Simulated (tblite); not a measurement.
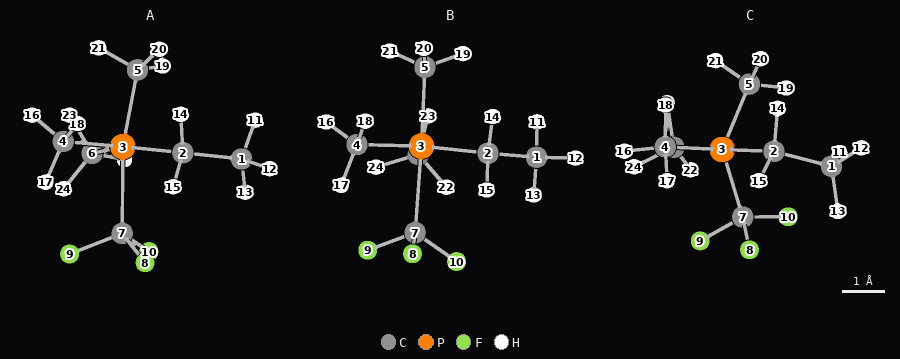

3 geometries from one relaxation of C₆H₁₄F₃P, in shuffled order. The picture is a ball-and-stick view, seen at a tilt.

Method: GFN2-xTB geometry optimisation, gas phase in tblite 0.8.0. 

Put them in the order of the run, from the start to the converged end.

C, A, B. They are steps 0, 91, 181, at +58.1 kcal/mol, +9.98 kcal/mol relative to the last. After 181 geometry steps the energy has fallen by 58.1 kcal/mol. The atom that moves furthest after the best rigid fit is F10 (1.62 Å). Largest moves by element: F 1.62 Å, H 1.59 Å, C 1.13 Å, P 0.13 Å. Near-neighbour distances that change, for instance: P3–C7 1.800 → 2.090 Å, P3–C5 1.800 → 1.905 Å, C2–P3 1.783 → 1.853 Å, C6–H23 1.129 → 1.086 Å. Among the angles between lasting bonds that change: C2–P3–C6 175.1° → 120.9°, C5–P3–C7 125.9° → 177.9°, C4–P3–C7 116.9° → 87.0°. Among other motions, groups turn about P3–C4 by about 40°, C1–C2 by about 25°.
